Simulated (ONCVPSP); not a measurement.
**An ONCV potential for C, from input to tests**

Task: generate the file, and judge it by its errors in other configurations, its logarithmic derivatives, its ghosts and its cutoff.

Program: ONCVPSP 4.0.1.1 (patched build). Reference atom: PBEsol, scalar-relativistic, spherical and spin-unpolarised. All values are calculated.

## (1) Starting point

The settings as typed:

| Item | Value |
| --- | --- |
| element | carbon (C, Z = 6) |
| type | optimised norm-conserving Vanderbilt (ONCV) |
| frozen core | none |
| valence charge | 6 |
| reference configuration | 1s2 2s2 2p2 |
| partial waves | 1s+2s: rc 0.60 bohr, ncon 4, nbas 8, qcut 22.2 1/bohr, 2 projectors; 2p: rc 1.80 bohr, ncon 4, nbas 9, qcut 7.8 1/bohr, 3 projectors, debl 3.5 Ha; d scattering state at 0.09 Ha: rc 1.45 bohr, ncon 4, nbas 8, qcut 7.8 1/bohr, 1 projector |
| local potential | polynomial inside 0.50 bohr (lpopt 5, dvloc0 2 Ha) |
| core correction | not asked for |

The nodes and maxima of the atom's own shells, from an earlier all-electron run, set the scale for the radii.

All-electron outer shells of the reference configuration (PBEsol, scalar-relativistic, ld1.x):

| shell | level (eV) | outermost node (bohr) | outermost maximum (bohr) |
| --- | --- | --- | --- |
| 1s | -272.04 | – | 0.18 |
| 2s | -13.65 | 0.38 | 1.22 |
| 2p | -5.23 | – | 1.20 |

## (2) The generation run

The input, C.dat:

```
# ATOM AND REFERENCE CONFIGURATION
# atsym  z   nc   nv     iexc    psfile
  C 6.00    0    3  -116133      upf
#
#   n    l    f
    1    0    2.00
    2    0    2.00
    2    1    2.00
#
# PSEUDOPOTENTIAL AND OPTIMIZATION
# lmax
    2
#
#   l,   rc,      ep,       ncon, nbas, qcut
    0    0.60    0.00    4    8   22.20
    1    1.80    0.00    4    9    7.80
    2    1.45    0.09    4    8    7.80
#
# LOCAL POTENTIAL
# lloc, lpopt,  rc(5),   dvloc0
    4    5    0.50    2.00
#
# VANDERBILT-KLEINMAN-BYLANDER PROJECTORs
# l, nproj, debl
    0    2    2.80
    1    3    3.50
    2    1    1.20
#
# MODEL CORE CHARGE
# icmod, fcfact, rcfact
    0    0.00    0.00
#
# LOG DERIVATIVE ANALYSIS
# epsh1, epsh2, depsh
  -11.00    5.00    0.04
#
# OUTPUT GRID
# rlmax, drl
    6.00    0.01
#
# TEST CONFIGURATIONS
# ncnf
    4
# nvcnf
#   n    l    f
    3
    1    0    2.00
    2    0    2.00
    2    1    1.00
#
    3
    1    0    2.00
    2    0    2.00
    2    1    0.00
#
    3
    1    0    2.00
    2    0    1.00
    2    1    0.00
#
    3
    1    0    1.00
    2    0    2.00
    2    1    2.00
#
```

Started as:

```console
$ oncvpsp.x < C.dat > C.out
```

What the program wrote to C.out (without the consistency checks and plot data):

```text
ONCVPSP  (Optimized Norm-Conservinng Vanderbilt PSeudopotential)
scalar-relativistic version 4.0.1.1, modified

#   n    l    f        energy (Ha)
    1    0    2.00    -9.9974744E+00
    2    0    2.00    -5.0156560E-01
    2    1    2.00    -1.9233060E-01

Reference configufation results
  iterations    25
  all-electron total energy (Ha)   -3.75933575D+01

Begin loop to  construct optimized pseudo wave functions
and semi-local pseudopoentials for all angular momenta

Calculating optimized projector #   1

 for l=   0

    Fraction of norm inside rc  0.957972
    Optimizing pswf for qcut=  22.22 a_B^-1,  ecut= 246.97 Ha
    Residual kinetic energy error=  1.43D-06 Ha

    Energy error per electron        Cutoff
         Ha          eV             Ha
         0.01000     0.27211      148.32
         0.00100     0.02721      181.11
         0.00010     0.00272      207.54
         0.00001     0.00027      228.62

Calculating optimized projector #   2

 for l=   0

    Fraction of norm inside rc  0.037170
    Optimizing pswf for qcut=  22.22 a_B^-1,  ecut= 246.97 Ha
    Residual kinetic energy error=  8.80D-07 Ha

    Energy error per electron        Cutoff
         Ha          eV             Ha
         0.01000     0.27211      112.46
         0.00100     0.02721      156.06
         0.00010     0.00272      191.78
         0.00001     0.00027      221.44

   Wellstate for l =  1  n =  5
     eigenvalue =   3.3077
     asymptotic potential =   3.8077
     half-point radius =  3.8216

   Wellstate for l =  1  n =  6
     eigenvalue =   6.8077
     asymptotic potential =   7.3077
     half-point radius =  3.3157

Calculating optimized projector #   1

 for l=   1

    Fraction of norm inside rc  0.588460
    Optimizing pswf for qcut=   7.81 a_B^-1,  ecut=  30.49 Ha
    Residual kinetic energy error=  1.99D-07 Ha

    Energy error per electron        Cutoff
         Ha          eV             Ha
         0.01000     0.27211       12.99
         0.00100     0.02721       18.27
         0.00010     0.00272       22.33
         0.00001     0.00027       25.73

Calculating optimized projector #   2

 for l=   1

    Fraction of norm inside rc  0.147343
    Optimizing pswf for qcut=   7.81 a_B^-1,  ecut=  30.49 Ha
    Residual kinetic energy error=  1.21D-05 Ha

    Energy error per electron        Cutoff
         Ha          eV             Ha
         0.01000     0.27211       17.57
         0.00100     0.02721       22.79
         0.00010     0.00272       26.96
         0.00001     0.00027       31.53

Calculating optimized projector #   3

 for l=   1

    Fraction of norm inside rc  0.109793
    Optimizing pswf for qcut=   7.81 a_B^-1,  ecut=  30.49 Ha
    Residual kinetic energy error=  2.35D-04 Ha

    Energy error per electron        Cutoff
         Ha          eV             Ha
         0.01000     0.27211       22.93
         0.00100     0.02721       27.94
         0.00010     0.00272       34.28
         0.00001     0.00027      100.77

   Wellstate for l =  2  n =  3
     eigenvalue =   0.0900
     asymptotic potential =   0.5900
     half-point radius = 20.4114

Calculating optimized projector #   1

 for l=   2

    Fraction of norm inside rc  0.000337
    Optimizing pswf for qcut=   7.81 a_B^-1,  ecut=  30.51 Ha
    Residual kinetic energy error=  2.32D-09 Ha

    Energy error per electron        Cutoff
         Ha          eV             Ha
         0.01000     0.27211        0.27
         0.00100     0.02721        0.80
         0.00010     0.00272        2.88
         0.00001     0.00027        7.60

Construct Vanderbilt / Kleinmman-Bylander projectors

B matrix Hermiticity error, ll=   0
   1   2    1.0117E-03

  Orthonormal projector coefficients -2.6989E+01 -7.3897E+00

B matrix Hermiticity error, ll=   1
   1   2    3.7505E-05
   1   3    2.9559E-05
   2   3    1.2313E-04

  Orthonormal projector coefficients  1.0604E+01 -1.4131E+00 -8.4625E-01

Pseudoatom total energy  -37.032261

Diagnostic tests using Vanderbilt-Kleinman-Bylander pseudopotentials
  1 or more projectors used as specified by nproj input data

   l    rcore       rmatch      e in        delta e   norm test  slope test

   0   0.6031116   0.6214234  -9.9974744   0.0000166   1.0002890   1.0002374
   0   0.6031116   0.6214234  -0.5015656   0.0000237   1.0000659   1.0000575

   1   1.8023046   1.8570265  -0.1923306  -0.0000011   1.0000188   1.0000270
   1   1.8023046   1.8570265   3.3076694   0.0000378   1.0000980   1.0000980
   1   1.8023046   1.8570265   6.8076694   0.0000653   1.0002370   1.0002370

   2   1.4531180   1.4972378   0.0900000   0.0000101   1.0000010   1.0000010

 Testing for bound ghosts
   n   l    E NL Schr. Eq   E Basis Diag.   E Cutoff

   1   0       -9.997458       -9.997382    724.01
   2   0       -0.501542        0.371288    724.01

   2   1       -0.192332       -0.187142    153.67

 Testing for highly-localized positive-energy ghosts
       l    <radius>/rc     E Basis Diag.   E Cutoff

Test configuration 0

   n   l     f        eae           eps        diff
   1   0  2.0000   -9.99747441   -9.99745785    1.66D-05
   2   0  2.0000   -0.50156560   -0.50154194    2.37D-05
   2   1  2.0000   -0.19233060   -0.19233166   -1.06D-06

    Total energies and differences
      AE_ref= -3.75933575D+01  AE_tst= -3.75933575D+01  dif=  0.00D+00
      PS_ref= -3.70322610D+01  PS_tst= -3.70322610D+01  dif=  7.82D-14
      PSP excitation error= -7.82D-14

Test configuration 1

   n   l     f        eae           eps        diff
   1   0  2.0000  -10.54785737  -10.53897898    8.88D-03
   2   0  2.0000   -0.94151944   -0.94084904    6.70D-04
   2   1  1.0000   -0.62131130   -0.61965200    1.66D-03

    Total energies and differences
      AE_ref= -3.75933575D+01  AE_tst= -3.71968820D+01  dif=  3.96D-01
      PS_ref= -3.70322610D+01  PS_tst= -3.66363285D+01  dif=  3.96D-01
      PSP excitation error=  5.43D-04

Test configuration 2

   n   l     f        eae           eps        diff
   1   0  2.0000  -11.28617539  -11.25498088    3.12D-02
   2   0  2.0000   -1.47651988   -1.47194490    4.57D-03

    Total energies and differences
      AE_ref= -3.75933575D+01  AE_tst= -3.63142155D+01  dif=  1.28D+00
      PS_ref= -3.70322610D+01  PS_tst= -3.57583153D+01  dif=  1.27D+00
      PSP excitation error=  5.20D-03

Test configuration 3

   n   l     f        eae           eps        diff
   1   0  2.0000  -12.14149460  -12.10103943    4.05D-02
   2   0  1.0000   -2.05186602   -2.04535661    6.51D-03

    Total energies and differences
      AE_ref= -3.75933575D+01  AE_tst= -3.45515773D+01  dif=  3.04D+00
      PS_ref= -3.70322610D+01  PS_tst= -3.40011808D+01  dif=  3.03D+00
      PSP excitation error=  1.07D-02

Test configuration 4

   n   l     f        eae           eps        diff
   1   0  1.0000  -12.29891404  -12.16806895    1.31D-01
   2   0  2.0000   -1.09265065   -1.09803954   -5.39D-03
   2   1  2.0000   -0.78080380   -0.76545857    1.53D-02

    Total energies and differences
      AE_ref= -3.75933575D+01  AE_tst= -2.64628559D+01  dif=  1.11D+01
      PS_ref= -3.70322610D+01  PS_tst= -2.59631873D+01  dif=  1.11D+01
      PSP excitation error=  6.14D-02
```

Run time: 5.2 s. Hardware: 1 thread of Intel Xeon Platinum 8259CL at 2.50GHz, shared host.

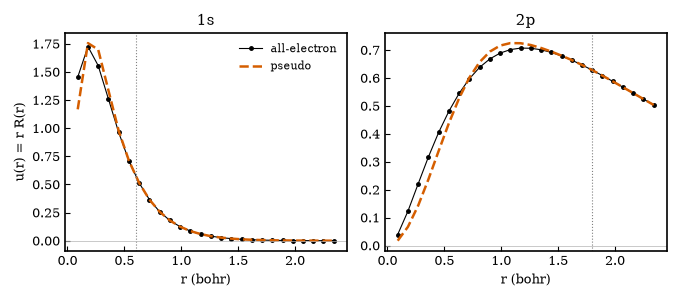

Bound waves of the atom and their pseudo partners (1s, 2p), with the matching radii dotted. The curves join 26 sampled radii.

## (3) Transferability, from the output's test configurations

The tests as a table, with energies relative to 1s2 2s2 2p2.

| valence configuration | charge | ΔE all-electron (eV) | error AE − PS (meV) |
| --- | --- | --- | --- |
| 1s2 2s2 2p1 | +1 | 10.789 | +15 |
| 1s2 2s2 2p0 | +2 | 34.807 | +141 |
| 1s2 2s1 2p0 | +3 | 82.771 | +291 |
| 1s1 2s2 2p2 | +1 | 302.876 | +1671 |

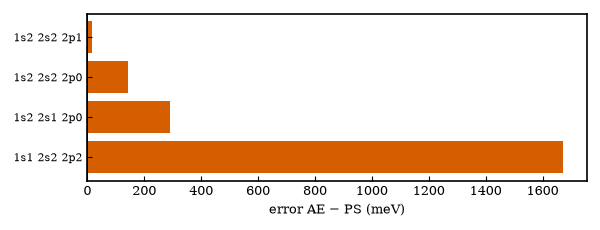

Error of the potential in each test configuration.

## (4) Scattering by logarithmic derivatives

Taken from the files of the generation run. The phase is arctan(r·R′/R) of the radial function R, unwrapped, with energies in Ha. A pole is an energy at which the radial function vanishes at the test radius. The pseudo phase is shifted by a multiple of π to meet the all-electron one at the reference energy. Levels narrower than the energy grid can be missing from the poles. The last column is the largest difference on the grid between −0.5 and +0.5 Ha.

| channel | radius (bohr) | reference (Ha) | poles AE | poles PS | window around the reference with phases within 0.05 rad (Ha) | largest difference near zero (rad) |
| --- | --- | --- | --- | --- | --- | --- |
| s | 0.61 | -0.50 | -8.68 | -8.68 | the whole range | 0.000 |
| p | 1.82 | -0.19 | 0.52 | 0.52 | the whole range | 0.000 |
| d | 1.47 | 0.09 | none | none | the whole range | 0.000 |

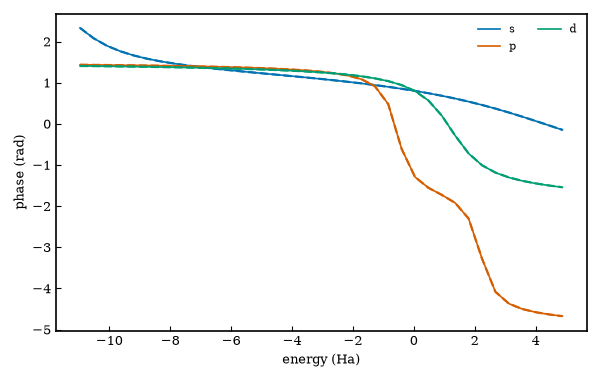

All-electron (solid) and pseudo (dashed) phases against energy.

## (5) Convergence and ghost test

From the same output: the cutoffs (Ha) at which the residual kinetic energy of the hardest occupied pseudo-wave falls to 1 and 0.1 mHa per electron are 181 Ha and 208 Ha.

The program's own ghost test: no bound ghost flagged; no localised positive-energy state flagged.

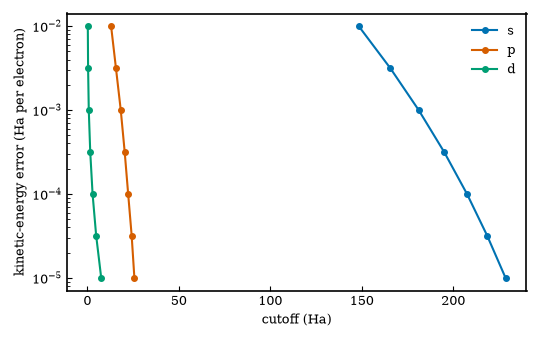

Convergence profile of the first projector's wave in each channel.

## (6) What came out

| quantity | value |
| --- | --- |
| cutoffs for 1 and 0.1 mHa per electron, occupied waves | 181 Ha and 208 Ha |
| bound ghosts | none found |
| GHOST(+) flags | none at low energy |
| largest test error (AE − PS) | +1671 meV, for 1s1 2s2 2p2 |
| largest phase difference near zero energy, channels read | 0.000 rad |

What this shows: The worst unpolarised test, 1s1 2s2 2p2, is off by 1671 meV on 302.9 eV; by total energies transferability rates as poor. That test lies far up in energy; among those under 40 eV, nearer to bonding, the largest error is 141 meV. It counts as very hard, with 181 Ha needed at the looser tolerance. At the looser tolerance the 1s wave is the slowest; 2s needs 156 Ha. The program's ghost test flags no bound state. Near zero energy the phases of the channels with partial waves agree within 0.001 rad.
